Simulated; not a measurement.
## Atomic calculation for Tl²⁺

- system: the Tl²⁺ ion in the configuration [Xe] 4f14 5d9 6s1 6d1 (open shells shared over both j by 2j + 1).
- method: Dirac Kohn-Sham, PBE, spin-unpolarised, spherical densities, point nucleus (the in-house radial solver)

### Input file
```
Z 81
configuration [Xe] 4f14 5d9 6s1 6d1 6p0 7s0
relativity Dirac
functional pbe,pbe
spin unpolarised
j_filling average
nucleus point
c 137.035999084
```

Energies in input and log are in hartree, lengths in bohr.

### Log
```
1s1/2   1   2.0000       -3142.71278198
2s1/2   1   2.0000        -559.88090408
2p1/2   1   2.0000        -537.37499887
2p3/2   1   4.0000        -461.45017286
3s1/2   1   2.0000        -134.37514673
3p1/2   1   2.0000        -124.24886238
3p3/2   1   4.0000        -107.36878498
3d3/2   1   4.0000         -90.70419275
3d5/2   1   6.0000         -87.10028718
4s1/2   1   2.0000         -30.75789032
4p1/2   1   2.0000         -26.39835987
4p3/2   1   4.0000         -22.29432023
4d3/2   1   4.0000         -15.19214920
4d5/2   1   6.0000         -14.42660264
4f5/2   1   6.0000          -5.25917915
4f7/2   1   8.0000          -5.09007392
5s1/2   1   2.0000          -5.77688090
5p1/2   1   2.0000          -4.31083464
5p3/2   1   4.0000          -3.56022220
5d3/2   1   3.6000          -1.54229185
5d5/2   1   5.4000          -1.45425543
6s1/2   1   1.0000          -1.10318318
6d3/2   1   0.4000          -0.36198896
6d5/2   1   0.6000          -0.35489742
6p1/2   1   0.0000          -0.78245471
6p3/2   1   0.0000          -0.69515585
7s1/2   1   0.0000          -0.39618700
Etot -20286.869095828908
Ekin 23518.535180115265
Encl -51198.65174113072
Eh 7774.2496590538685
Exc -381.0021938673199
err 4.855348760937637e-09
it 15
```

### Orbitals

```
orbital  occupation  energy (eV)  ⟨r⟩ (bohr)  outer maximum (bohr)
     1s           2     −85517.6     0.01631                0.0100
     2s           2     −15235.1     0.06805                0.0583
  2p1/2           2     −14622.7     0.05589                0.0428
  2p3/2           4     −12556.7     0.06469                0.0504
     3s           2      −3656.5      0.1770                 0.164
  3p1/2           2      −3381.0      0.1674                 0.153
  3p3/2           4      −2921.7      0.1835                 0.168
  3d3/2           4      −2468.2      0.1595                 0.131
  3d5/2           6      −2370.1      0.1644                 0.135
     4s           2     −836.965      0.3914                 0.369
  4p1/2           2     −718.336      0.3931                 0.367
  4p3/2           4     −606.659      0.4274                 0.398
  4d3/2           4     −413.399      0.4333                 0.390
  4d5/2           6     −392.568      0.4444                 0.400
     5s           2     −157.197      0.8760                 0.808
  4f5/2           6     −143.110      0.4643                 0.356
  4f7/2           8     −138.508      0.4707                 0.360
  5p1/2           2     −117.304      0.9380                 0.850
  5p3/2           4      −96.879       1.029                 0.927
  5d3/2         3.6      −41.968       1.296                  1.08
  5d5/2         5.4      −39.572       1.339                  1.12
     6s           1      −30.019       2.172                  1.94
  6p1/2           0      −21.292       2.554                  2.23
  6p3/2           0      −18.916       2.808                  2.46
     7s           0      −10.781       4.831                  4.57
  6d3/2         0.4       −9.850       4.213                  3.74
  6d5/2         0.6       −9.657       4.299                  3.83
```

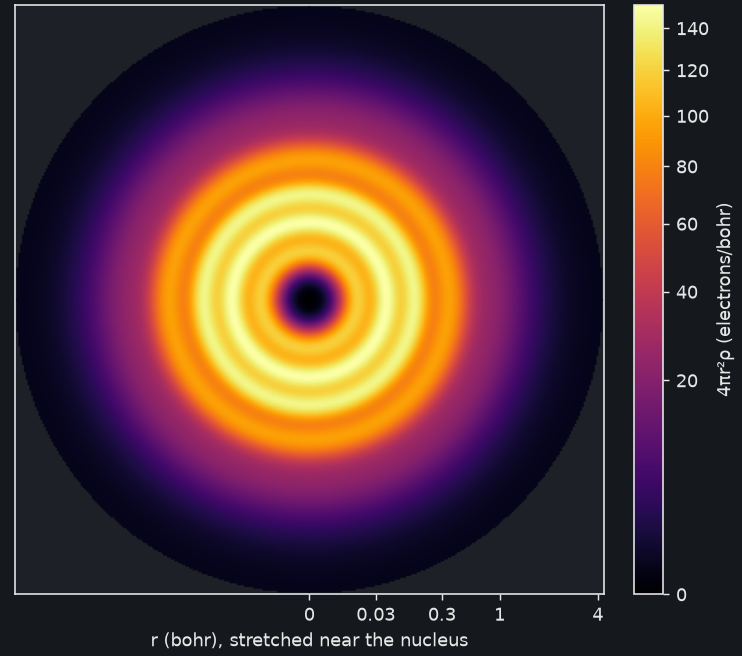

*The radial density 4πr²ρ as a disc about the nucleus, with the radius drawn as r to the power 0.3.*

There are 4 maxima, at r = 0.0110, 0.0503, 0.139 and 0.360 bohr, parted by minima at 0.0215, 0.0895 and 0.255 bohr, inside which lie 2.0, 11.0 and 30.0 electrons. The configuration has 6 principal shells, so not every shell has a maximum of its own.

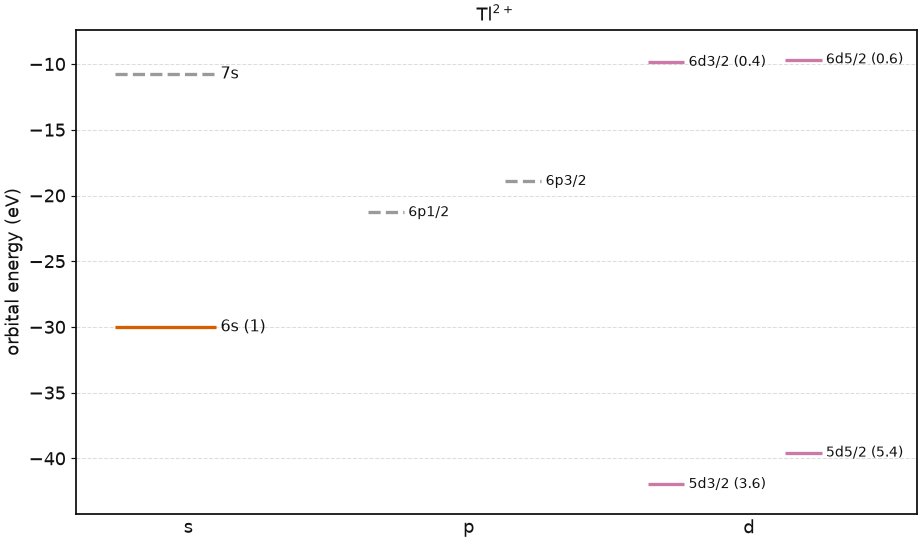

*The outer levels are drawn by angular momentum (occupations in brackets, the lower j at the left of each column, empty levels dashed).*

The highest occupied level is 6d5/2 at −9.66 eV. From the top down the occupied levels run 6d5/2 (−9.66 eV), 6d3/2 (−9.85 eV), 6s (−30.0 eV), 5d5/2 (−39.6 eV), 5d3/2 (−42.0 eV). The lowest empty level drawn is 6p1/2 at −21.3 eV, below the highest occupied one, so this filling isn't the aufbau one. Spin-orbit splittings: 6d 0.193 eV, 6p 2.38 eV, 5d 2.40 eV. The order isn't aufbau: the empty 6p1/2, 6p3/2 and 7s levels lie under the highest occupied one.

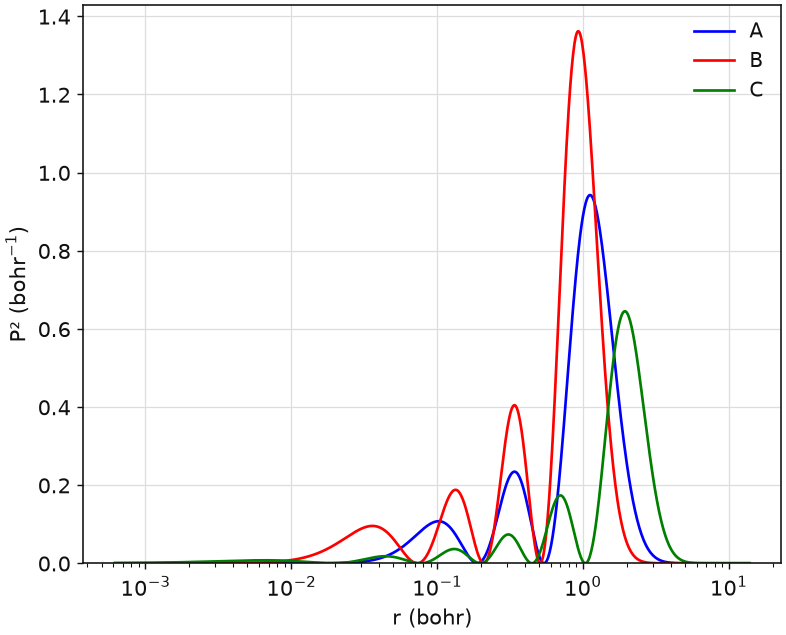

*The radial probability densities P² (large components) of 5d5/2, 5p3/2 and 6s.*

A is 5d5/2; B is 5p3/2; C is 6s. 5p3/2: outer maximum at 0.927 bohr, ⟨r⟩ = 1.03 bohr, 3 nodes, eigenvalue −96.9 eV; 5d5/2: outer maximum at 1.12 bohr, ⟨r⟩ = 1.34 bohr, 2 nodes, eigenvalue −39.6 eV; 6s: outer maximum at 1.94 bohr, ⟨r⟩ = 2.17 bohr, 5 nodes, eigenvalue −30.0 eV.

### Summary

| quantity | value |
| --- | --- |
| outcome | converged |
| total energy | −20286.8691 hartree |
| kinetic energy | 23518.5352 hartree |
| electron–nucleus energy | −51198.6517 hartree |
| Hartree energy | 7774.2497 hartree |
| exchange–correlation energy | −381.002194 hartree |
| radius at density 0.001 e/bohr³ | 4.61 bohr |
| SCF iterations | 15 |
| hardware | 1 CPU thread, shared host |

Run time: the run behind this took 0.29 s of wall time on one thread (processor not recorded).
